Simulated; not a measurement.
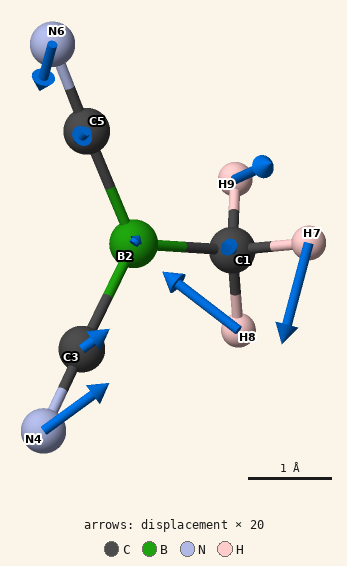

This is a relaxation of C3H3BN2. The starting structure is drawn; blue arrows show the displacements, 20 times their true length. The two geometries are superimposed by the best rigid fit.

The picture is a ball-and-stick view, seen from a free direction.

The start comes from PBE-D4/def2-SVP.

The calculation used RKS PBE0-D4/def2-TZVP.

Input file:
```yaml
crystal:
  periodic: [false, false, false]
  atoms:
    - {symbol: C, position_ang: [-0.392762, -0.588951, 0.994066]}
    - {symbol: B, position_ang: [0.165757, 0.155684, -0.255285]}
    - {symbol: C, position_ang: [0.846644, -0.602917, -1.412688]}
    - {symbol: N, position_ang: [1.370814, -1.207543, -2.273618]}
    - {symbol: C, position_ang: [0.008107, 1.682024, -0.414734]}
    - {symbol: N, position_ang: [-0.122707, 2.846491, -0.504676]}
    - {symbol: H, position_ang: [-1.466915, -0.796555, 0.756371]}
    - {symbol: H, position_ang: [0.082932, -1.569703, 1.183977]}
    - {symbol: H, position_ang: [-0.403369, 0.035169, 1.909486]}
basis:
  gaussian: {orbitals: def2-TZVP}
hamiltonian: {xc: pbe0, dispersion: d4}
relax: {f_tol: 0.005, max_steps: 150}
```

What did the optimiser do to the structure, and how much energy did it gain?

Answer. The largest move after the best rigid fit is that of H7, 0.063 Å. Largest moves by element: H 0.063 Å, N 0.049 Å, C 0.021 Å, B 0.007 Å. Some distances before and after: C3–N4 1.175 → 1.153 Å, C1–H7 1.120 → 1.103 Å, C1–H8 1.106 → 1.090 Å, C1–B2 1.558 → 1.544 Å. Over 8 geometry steps the energy falls by 1.88 kcal/mol. The largest force component goes from 2.6 to 0.0034 eV/Å. The forces were under the threshold at step 5 (counted from 0), but the run went on from there. The run took of the order of 110 core-seconds on a shared host.
